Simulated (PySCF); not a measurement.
C₇H₁₄OSi

The calculation's input:

```
{"job": {"kind": "nmr", "xc": "PBE0", "basis": "pcSseg-1"}, "charge": 0, "multiplicity": 1}
C     -1.692919     0.163647    -1.408157
C     -1.141732    -0.996566    -0.587876
C     -0.444065    -0.529892     0.671810
Si    -1.498641     0.432359     1.916185
C      0.668092    -1.374054     1.196498
C      1.009080    -0.052588     0.561845
C      1.683445    -0.023438    -0.751790
C      2.327673     1.304145    -1.084037
O      1.726820    -0.969033    -1.507026
H     -2.418557     0.736448    -0.833532
H     -2.179658    -0.206611    -2.307584
H     -0.885449     0.828553    -1.708251
H     -1.961161    -1.662629    -0.303185
H     -0.447476    -1.569730    -1.205801
H     -2.822336    -0.185102     1.982231
H     -0.839230     0.374396     3.223138
H     -1.601507     1.835654     1.506325
H      0.938981    -2.254884     0.631312
H      0.816206    -1.470084     2.262015
H      1.288362     0.761158     1.221345
H      3.174072     1.467184    -0.419033
H      1.617296     2.114049    -0.933539
H      2.677952     1.304001    -2.112812
```

Launched as:

```sh
OMP_NUM_THREADS=1 python probes_run.py task.json out
```

Geometry: GFN2-xTB.

The calculation used PySCF, PBE0/pcSseg-1, SCF density, gas phase, non-relativistic.

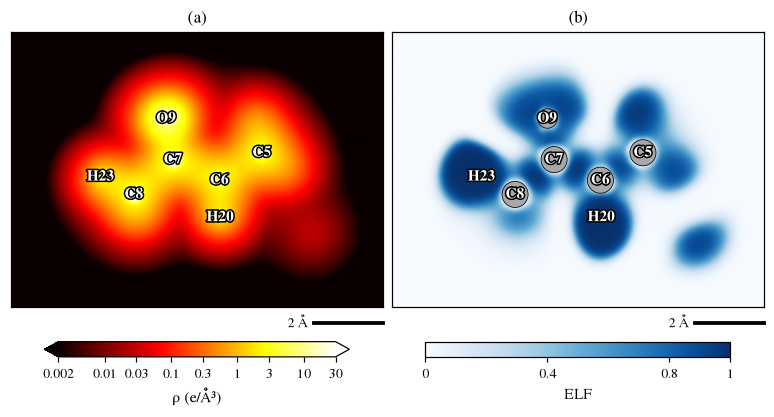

Figure 1. (a) electron density; (b) ELF on the plane of atoms C7, C8 and H23. Grey discs cover the atomic cores in the ELF map.

Question: What does the map show?

Answer:
- The plane passes through C, O and H nuclei.
- C–O (1.21 Å): the density is about 3.3 e/Å³ at the midpoint; the ELF peaks at about 0.85 between the atoms: a multiple bond.
- C–C (1.48 Å): the density is about 1.8 e/Å³ at the midpoint; the ELF peaks at about 0.95 between the atoms: localised, covalent bonding.
- C–H (1.08 Å): ρ at the midpoint is about 2 e/Å³; the ELF climbs to about 1 towards the hydrogen, as it does in any bond to H: a covalent bond by its length.
- C–C (1.51 Å): ρ at the midpoint is about 1.6 e/Å³; the ELF peaks at about 0.90 between the atoms (localised, covalent bonding).
- The ELF also peaks beside O9, away from the bonds: lone-pair regions.

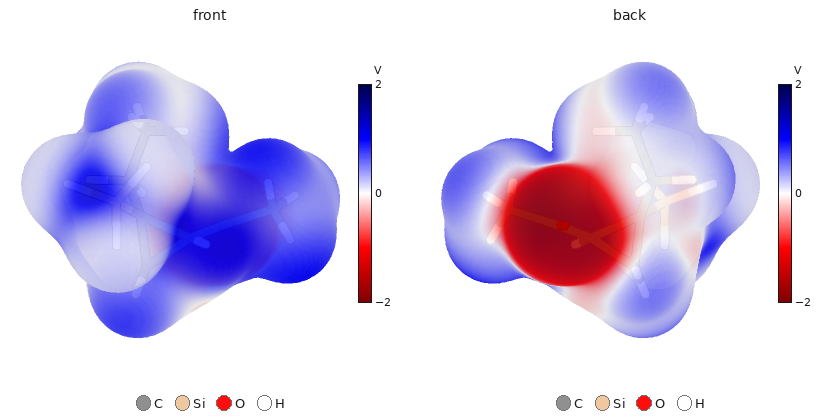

Figure 2. The electrostatic potential painted on the density surface at 0.002 e/bohr³, seen from the front and from behind; the colour scale runs from red (negative) to blue (positive).

Question: Where is the surface potential most negative and most positive?

Answer: The most negative region (about −1.7 V, or −39 kcal/mol for a unit charge) lies over O9, the most positive (about +1.1 V, or +25 kcal/mol for a unit charge) over Si4 and H20. O9 is a likely acceptor of a hydrogen bond.

Question: How polar is the molecule by this calculation?

Answer: Its dipole moment is 2.18 D.

Cost: the PBE0/pcSseg-1 NMR shielding run behind this (23 atoms in its input) took 1.8 min (wall time) on one thread of Arm Neoverse N1, with a peak memory of 1.1 GiB. The host was shared with other jobs, which can slow a run.
